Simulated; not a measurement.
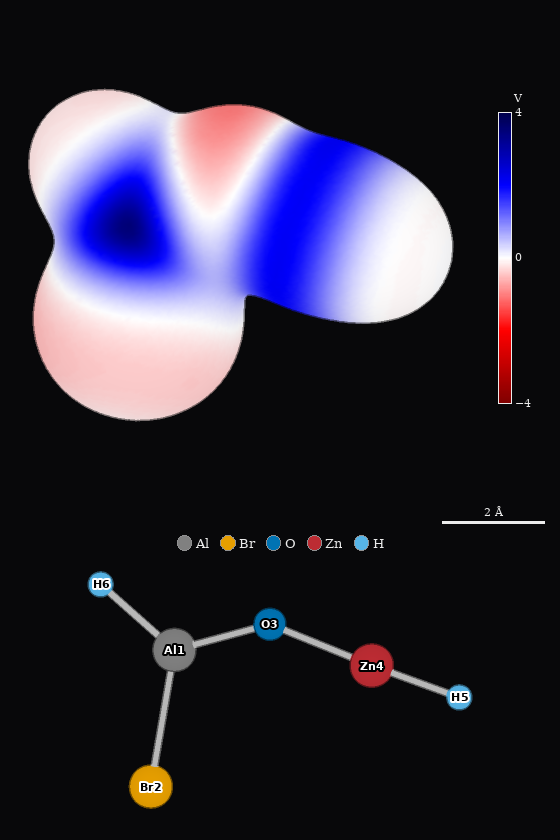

*AlBrH₂OZn (SMILES [ZnH][O][AlH][Br]). The electrostatic potential painted on the density surface at 0.002 e/bohr³, seen at a tilt; red is negative and blue positive. The bare structure is drawn below in the same view.*

Geometry: PBE0-D3(BJ)/pcseg-1.

Computed with an electronic-structure code, isolated molecule in a Gaussian basis; Kohn-Sham density functional theory, functional PBE0.

```xyz
6

Al    1.2836   -0.3656    0.2861
Br    1.0321    1.8197    0.8896
O     0.1333   -1.0495   -0.7309
Zn   -1.3744   -0.7153   -1.6306
H    -2.6552   -0.4841   -2.4136
H     2.5219   -1.1596    0.8414
```

Where is the surface potential most negative and most positive?

The most negative region (about −1.0 V) lies over O3, the most positive (about +3.3 V) over Al1. O3 is a likely acceptor of a hydrogen bond.

How polar is the molecule by this calculation?

Its dipole moment is 1.78 D.

Run time: the run behind this (6 atoms in its input) took 37 s (wall time) on one thread of Intel Xeon at 2.5 GHz (Skylake/Cascade Lake). The host was shared, and the program was a development build.
